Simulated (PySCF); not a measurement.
# Atomic calculation for Pb³⁺

System: Pb³⁺, configuration 1s2 2s2 2p6 3s2 3p6 3d10 4s2 4p6 4d10 4f14 5s2 5p6 5d10 6s1, multiplicity 2.
Method: unrestricted PBE, aug-cc-pVTZ-DK3, spin-free X2C-1e, Gaussian nucleus (PySCF).

**The program's output (extracts)**
```
damping factor = 0
level_shift factor = 0
DIIS = <class 'pyscf.scf.diis.CDIIS'>
diis_start_cycle = 1
diis_space = 10
diis_damp = 0
SCF conv_tol = 1e-09
SCF conv_tol_grad = None
number electrons alpha = 40  beta = 39
XC functionals = PBE
    J. P. Perdew, K. Burke, and M. Ernzerhof.,  Phys. Rev. Lett. 77, 3865 (1996)
    J. P. Perdew, K. Burke, and M. Ernzerhof.,  Phys. Rev. Lett. 78, 1396 (1997)
    J. P. Perdew, K. Burke, and M. Ernzerhof.,  Phys. Rev. Lett. 77, 3865 (1996)
    J. P. Perdew, K. Burke, and M. Ernzerhof.,  Phys. Rev. Lett. 78, 1396 (1997)
cycle= 1 E= -20882.1907140355  delta_E= -0.0107  |g|= 0.03  |ddm|= 0.695
cycle= 2 E= -20882.1908281484  delta_E= -0.000114  |g|= 0.0216  |ddm|= 0.0898
cycle= 3 E= -20882.1909499382  delta_E= -0.000122  |g|= 6.1e-05  |ddm|= 0.0357
cycle= 4 E= -20882.1909499393  delta_E= -1.07e-09  |g|= 6.42e-06  |ddm|= 0.000124
cycle= 5 E= -20882.1909499393  delta_E= -7.28e-12  |g|= 5.59e-07  |ddm|= 1.74e-05
converged SCF energy = -20882.1909499393  <S^2> = 0.75036839  2S+1 = 2.0003684
```

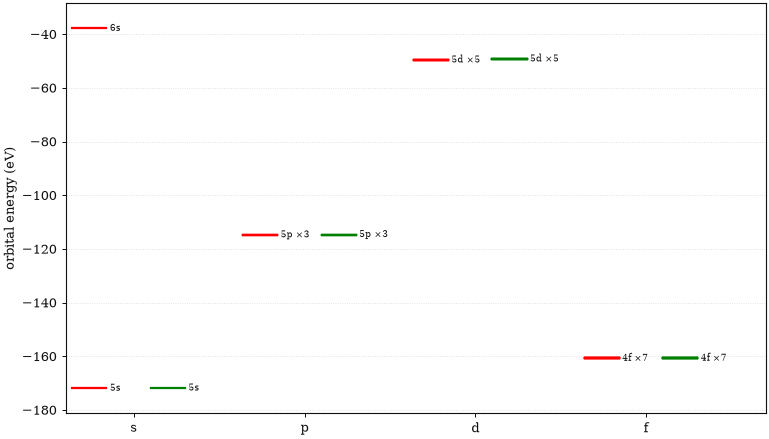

**Figure 1.** Orbital energies of the mean field, from the top down to −171.9 eV, by angular momentum, α spin at the left of each column and β at the right; ×n counts the orbitals under one label. The highest filled orbital is 6s α at −37.9 eV, the lowest empty one s β at −36.9 eV.

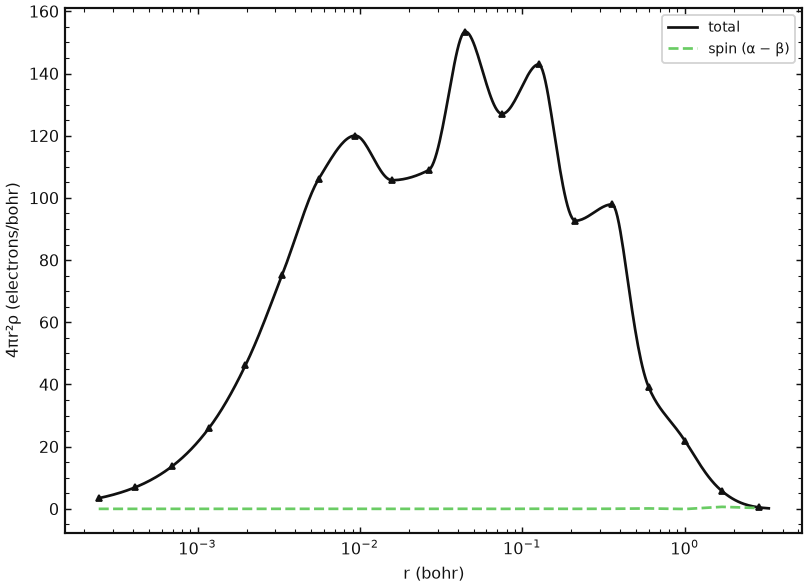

**Figure 2.** Spherically averaged radial density 4πr²ρ of the mean field and its spin part; markers are the stored points, which are sparse, and the line is a monotone interpolation between them. The largest stored value is 153 electrons/bohr at r = 0.045 bohr. Root-mean-square radii of the shells: 4d 0.463, 4f 0.494, 5s 0.907, 5p 1.04, 5d 1.37, 6s 2.22 bohr.

**Input file**
```python
from pyscf import gto, scf, dft, mp, cc
import basis_set_exchange as bse
mol = gto.M(atom="Pb 0 0 0", charge=3, spin=1, symmetry="D2h",
            basis=gto.basis.parse(bse.get_basis("aug-cc-pVTZ-DK3", elements=["Pb"], fmt="nwchem")),
            nucmod="G")
mf = dft.UKS(mol, xc="PBE").sfx2c1e()
mf.irrep_nelec = {'Ag': (12, 11), 'B1g': (3, 3), 'B2g': (3, 3), 'B3g': (3, 3), 'Au': (1, 1), 'B1u': (6, 6), 'B2u': (6, 6), 'B3u': (6, 6)}
mf.kernel()
```

The script is an equivalent of what the driver set up; the driver started from orbitals of its own, so the log can be shorter than this script's would be, and it computed the properties (radii, ⟨L²⟩, response) afterwards. It held the occupations shell by shell, which the script's counts by irreducible representation don't always enforce.

**Key numbers**

| quantity | value |
| --- | --- |
| outcome | converged |
| total energy | −20882.1909 hartree |
| ⟨S²⟩ | 0.750 |
| static polarisability | 8.42 bohr³ |
| C₆ of the like pair | 40.7 hartree bohr⁶ |
| SCF iterations | 5 |
| hardware | 1 CPU thread, shared host |
| CPU time | 10 s (integrals apart) |

**Notes**

Radii and densities are those of the two-component orbitals, without the picture-change correction, so the innermost s shells come out slightly too small (about 1 % for 1s near Z = 40, more for heavier atoms).
